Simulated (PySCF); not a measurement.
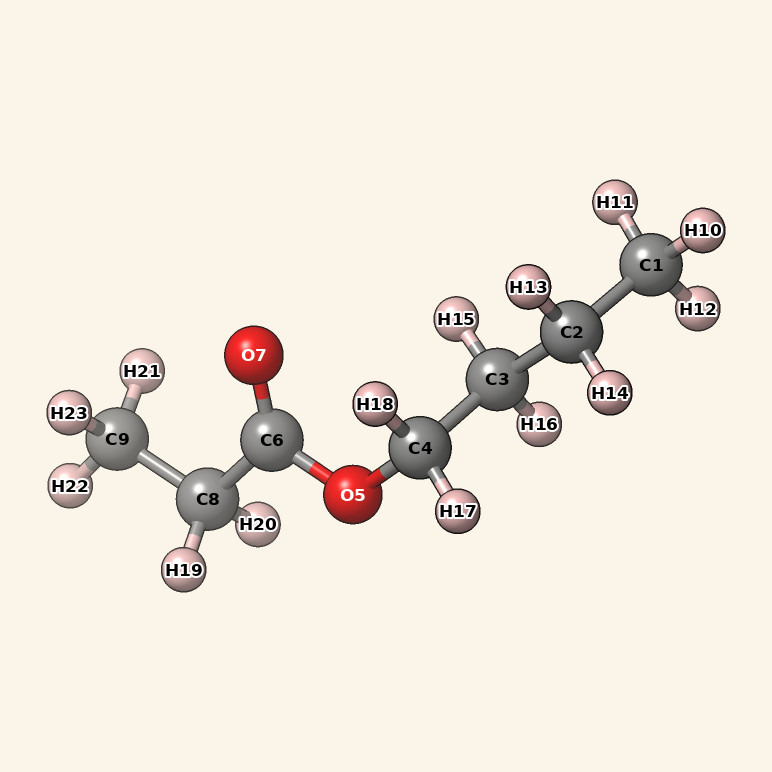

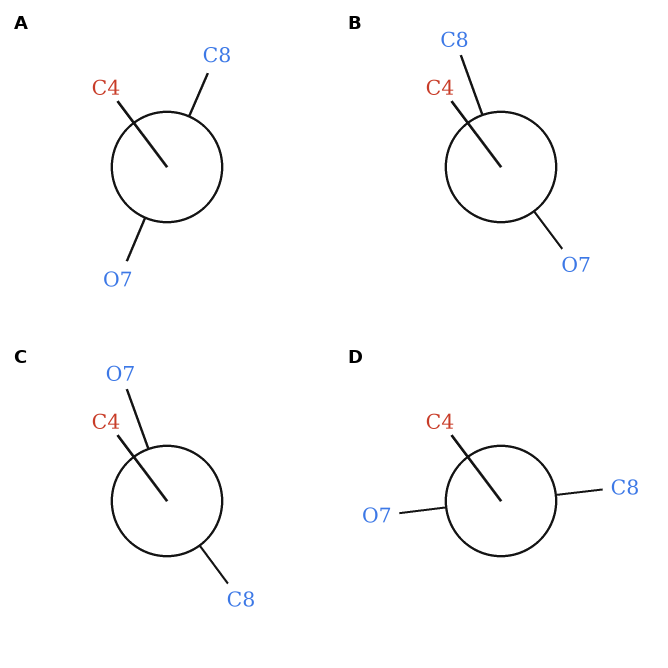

Distant atoms are faded towards the background colour. Bonds that would overlap in a projection are set slightly apart. The geometry was computed by an optimisation with PBE0-D3(BJ)/def2-SVP. No frequency run is at hand to confirm it as a minimum.

### Which Newman projection shows the view along O5–C6, with O5 in front?

C. The torsion angle C4–O5–C6–O7 is 0°, synperiplanar (eclipsed).

Time and hardware: the PBE0-D3(BJ)/def2-SVP geometry optimisation behind this (23 atoms in its input) took 5.1 min on one thread (processor not recorded).
